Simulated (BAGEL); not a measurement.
# One shape, several levels: doublet CSO3F3

We compute a comparison of 3 runs (UHF/3-21G, ROHF/6-31G*, ROHF/def2-SVP) of doublet CSO3F3. 

The results are computed with BAGEL 1.2.2.

4 further runs of the same task are left out: 4 that didn't finish.

## Step 1: The structure to begin with

The species is CSO3F3 (8 atoms), meant as a doublet with charge 0. As SMILES of the parent species, `[O-]S(=O)(=O)C(F)(F)F`. The shape is that of a PBE0-D4/def2-TZVPD optimisation. That shape belongs to the parent species and isn't relaxed for this state.

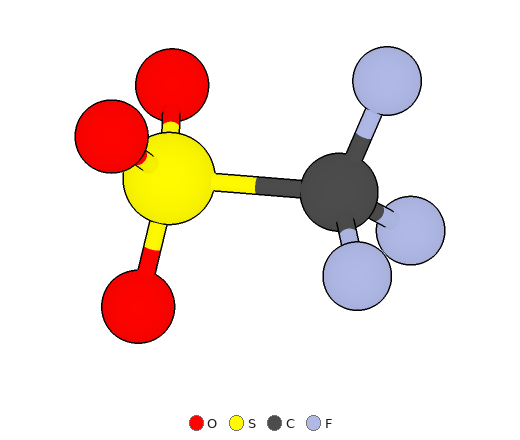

Viewed from a chosen angle; oxygen red, sulfur yellow, carbon dark grey, fluorine light blue.

## Step 2: A single-point energy at UHF/3-21G (density fitting with cc-pvqz-jkfit) (run 1)

hf.json reads:

```json
{ "bagel": [

{
  "title": "molecule",
  "basis": "3-21g",
  "df_basis": "cc-pvqz-jkfit",
  "angstrom": true,
  "geometry": [
    { "atom": "O", "xyz": [   -0.452120,   -1.793850,    0.534600 ] },
    { "atom": "S", "xyz": [    0.514500,   -0.855220,    0.007850 ] },
    { "atom": "O", "xyz": [    1.622110,   -0.542800,    0.884460 ] },
    { "atom": "O", "xyz": [    0.853150,   -1.026290,   -1.388190 ] },
    { "atom": "C", "xyz": [   -0.440870,    0.732840,   -0.006730 ] },
    { "atom": "F", "xyz": [   -0.854330,    1.079580,    1.221330 ] },
    { "atom": "F", "xyz": [    0.292430,    1.753940,   -0.474640 ] },
    { "atom": "F", "xyz": [   -1.534870,    0.651830,   -0.778680 ] }
  ]
},
{ "title": "uhf", "nopen": 1 },
{ "title": "print", "file": "orbitals.molden", "orbitals": true }

]}
```

Launch:

```console
$ BAGEL_NUM_THREADS=1 BAGEL hf.json > hf.out
```

Log:

```text
* using 1 threads per process

  ===============================================================
  ===============================================================

  *** Geometry ***

  { "atom" : "O", "xyz" : [     -0.854383,     -3.389885,      1.010248 ] },
  { "atom" : "S", "xyz" : [      0.972264,     -1.616132,      0.014834 ] },
  { "atom" : "O", "xyz" : [      3.065344,     -1.025743,      1.671387 ] },
[... 4 lines of this table left out ...]
  { "atom" : "F", "xyz" : [     -2.900484,      1.231780,     -1.471492 ] },

  Number of auxiliary basis functions:      890

  Since a DF basis is specified, we compute 2- and 3-index integrals:
    o Being stored without compression. Storage requirement is 0.041 GB

  Number of basis functions:       76
  Number of electrons      :       73

    * METHOD: MOLECULE                             0.59

  *** Open-shell HF ***

  === Nuclear Repulsion ===
   555.3700217781

      * DIIS with orbital gradients will be used.

  === UHF iteration (3-21g) ===
      0       -952.20373281          0.06522513           0.35
      1       -952.53075627          0.04804695           0.31
      2       -952.68350602          0.03285661           0.31
[... 58 lines of this table left out ...]
     61       -952.80137251          0.00000001           0.32
    * SCF iteration converged.

    * S^2 (UHF) is 0.7891

    * Permanent dipole moment:
           (    0.447789,    -0.744337,     0.006840) a.u.

    * METHOD: UHF                                 20.20

    * METHOD: PRINT                                0.01

  ===============================================================
```

It took 21 s on 1 thread of Intel Xeon 6975P-C (Granite Rapids), shared host; peak memory 0.2 GiB.

## Step 3: The energy at ROHF/6-31G(d) (density fitting with cc-pvqz-jkfit, spherical functions) (run 2)

calc.json reads:

```json
{ "bagel" : [

{
  "title" : "molecule",
  "basis" : "6-31gs.json",
  "df_basis" : "cc-pvqz-jkfit",
  "angstrom" : "true",
  "geometry" : [
    { "atom" : "O", "xyz" : [   -0.452120,   -1.793850,    0.534600 ] },
    { "atom" : "S", "xyz" : [    0.514500,   -0.855220,    0.007850 ] },
    { "atom" : "O", "xyz" : [    1.622110,   -0.542800,    0.884460 ] },
    { "atom" : "O", "xyz" : [    0.853150,   -1.026290,   -1.388190 ] },
    { "atom" : "C", "xyz" : [   -0.440870,    0.732840,   -0.006730 ] },
    { "atom" : "F", "xyz" : [   -0.854330,    1.079580,    1.221330 ] },
    { "atom" : "F", "xyz" : [    0.292430,    1.753940,   -0.474640 ] },
    { "atom" : "F", "xyz" : [   -1.534870,    0.651830,   -0.778680 ] }
  ]
},
{ "title" : "rohf", "nopen" : 1 },
{ "title" : "print", "file" : "orbitals.molden", "orbitals" : "true" }

]}
```

The basis set 6-31G* is read from a file made from the Basis Set Exchange's data (not shown).

Launch:

```console
$ BAGEL_NUM_THREADS=1 BAGEL calc.json > calc.out
```

Log:

```text
* using 1 threads per process

  ===============================================================
  ===============================================================

  *** Geometry ***

  { "atom" : "O", "xyz" : [     -0.854383,     -3.389885,      1.010248 ] },
  { "atom" : "S", "xyz" : [      0.972264,     -1.616132,      0.014834 ] },
  { "atom" : "O", "xyz" : [      3.065344,     -1.025743,      1.671387 ] },
[... 4 lines of this table left out ...]
  { "atom" : "F", "xyz" : [     -2.900484,      1.231780,     -1.471492 ] },

  Number of auxiliary basis functions:      890

  Since a DF basis is specified, we compute 2- and 3-index integrals:
    o Being stored without compression. Storage requirement is 0.096 GB

  Number of basis functions:      116
  Number of electrons      :       73

    * METHOD: MOLECULE                             0.77

  *** Open-shell HF ***

  === Nuclear Repulsion ===
   555.3700217781

      * DIIS with orbital gradients will be used.

  === ROHF iteration (6-31gs.json) ===
      0       -957.31867181          0.05612833           0.59
      1       -957.53687262          0.04965641           0.57
      2       -957.72357259          0.03855297           0.58
[... 31 lines of this table left out ...]
     34       -958.01977511          0.00000001           0.55
    * SCF iteration converged.

    * S^2 (ROHF) is 0.7500

    * Permanent dipole moment:
           (    0.442950,    -0.736251,     0.006725) a.u.

    * METHOD: ROHF                                20.27

    * METHOD: PRINT                                0.01

  ===============================================================
```

Run time: 22 s. Hardware: 1 thread of Intel Xeon 6975P-C (Granite Rapids), shared host; peak memory 0.31 GiB.

## Step 4: A single-point energy at ROHF/def2-SVP (density fitting with cc-pvqz-jkfit) (run 3)

input.json reads:

```json
{ "bagel" : [

{
  "title" : "molecule",
  "basis" : "svp",
  "df_basis" : "cc-pvqz-jkfit",
  "angstrom" : "true",
  "geometry" : [
    { "atom" : "O", "xyz" : [   -0.452120,   -1.793850,    0.534600 ] },
    { "atom" : "S", "xyz" : [    0.514500,   -0.855220,    0.007850 ] },
    { "atom" : "O", "xyz" : [    1.622110,   -0.542800,    0.884460 ] },
    { "atom" : "O", "xyz" : [    0.853150,   -1.026290,   -1.388190 ] },
    { "atom" : "C", "xyz" : [   -0.440870,    0.732840,   -0.006730 ] },
    { "atom" : "F", "xyz" : [   -0.854330,    1.079580,    1.221330 ] },
    { "atom" : "F", "xyz" : [    0.292430,    1.753940,   -0.474640 ] },
    { "atom" : "F", "xyz" : [   -1.534870,    0.651830,   -0.778680 ] }
  ]
},
{ "title" : "rohf", "charge" : 0, "nopen" : 1 },
{ "title" : "print", "file" : "orbitals.molden", "orbitals" : "true" }

]}
```

Launch:

```console
$ BAGEL_NUM_THREADS=1 BAGEL input.json > input.out
```

Log:

```text
* using 1 threads per process

  ===============================================================
  ===============================================================

  *** Geometry ***

  { "atom" : "O", "xyz" : [     -0.854383,     -3.389885,      1.010248 ] },
  { "atom" : "S", "xyz" : [      0.972264,     -1.616132,      0.014834 ] },
  { "atom" : "O", "xyz" : [      3.065344,     -1.025743,      1.671387 ] },
[... 4 lines of this table left out ...]
  { "atom" : "F", "xyz" : [     -2.900484,      1.231780,     -1.471492 ] },

  Number of auxiliary basis functions:      890

  Since a DF basis is specified, we compute 2- and 3-index integrals:
    o Being stored without compression. Storage requirement is 0.096 GB

  Number of basis functions:      116
  Number of electrons      :       73

    * METHOD: MOLECULE                             1.03

  *** Open-shell HF ***

  === Nuclear Repulsion ===
   555.3700217781

      * DIIS with orbital gradients will be used.

  === ROHF iteration (svp) ===
      0       -956.80786060          0.05156591           0.69
      1       -957.01797291          0.04489707           0.69
      2       -957.18547838          0.03466869           0.61
[... 28 lines of this table left out ...]
     31       -957.44072103          0.00000001           0.57
    * SCF iteration converged.

    * S^2 (ROHF) is 0.7500

    * Permanent dipole moment:
           (    0.387496,    -0.644066,     0.005872) a.u.

    * METHOD: ROHF                                18.90

    * METHOD: PRINT                                0.01

  ===============================================================
```

Run time: 20 s. Hardware: 1 thread of Intel Xeon 6975P-C (Granite Rapids), shared host; peak memory 0.31 GiB.

## Step 5: The series

```
run                                                                  level  energy (Eh)  dipole moment (D)   ⟨S²⟩  wall time
  1                         UHF/3-21G (density fitting with cc-pvqz-jkfit)  -952.801373               2.21  0.789       21 s
  2  ROHF/6-31G* (density fitting with cc-pvqz-jkfit, spherical functions)  -958.019775               2.18  0.750       22 s
  3                     ROHF/def2-SVP (density fitting with cc-pvqz-jkfit)  -957.440721               1.91  0.750       20 s
```

## Step 6: What came out

| quantity | value |
| --- | --- |
| run 3: total energy | -957.44072 Eh |
| run 3: dipole moment | 1.91 D |
| run 3: ⟨S²⟩ | 0.750 |

What this shows: The dipole moment (its size) runs from 1.91 D (ROHF/def2-SVP) to 2.21 D (UHF/3-21G). The two ends differ in method and basis. All runs together took 63 s, the longest 22 s.
